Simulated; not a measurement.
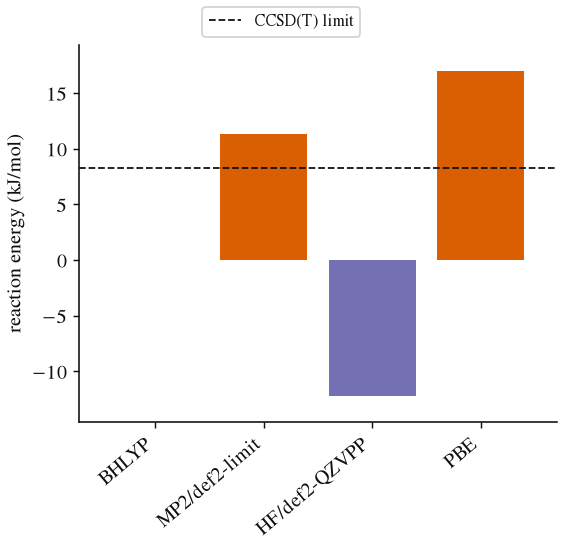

Electronic reaction energy of BSiNH₆O (NB[SiH2]O) + CH₄BBr (BCBr) → CH₅BBrN (NBCBr) + BSiH₅O (B[SiH2]O) (SMILES in brackets) at several levels (functionals in def2-TZVPP unless a basis is named), isolated molecules at PBE0-D4 triple-zeta geometries, minima by their frequencies, no zero-point or thermal terms. The line is frozen-core CCSD(T) at the basis limit (MP2 extrapolated from triple and quadruple zeta, plus CCSD(T) less MP2 in a smaller set).

Q: What range do the values span, the line included?

A: From −12.2 kJ/mol (HF/def2-QZVPP) to 17.0 kJ/mol (PBE).

Q: Give the values.

A:
```tsv
level	kJ/mol	less CCSD(T) limit
BHLYP	0.0	−8.2
MP2/def2-limit	11.4	3.1
HF/def2-QZVPP	−12.2	−20.5
PBE	17.0	8.7
CCSD(T) limit	8.3	0.0
```

Known limits of this run: no scalar relativity up to krypton; outer-core shells are correlated without core-valence functions, which makes the correlated values less sure; one conformer of each flexible molecule.
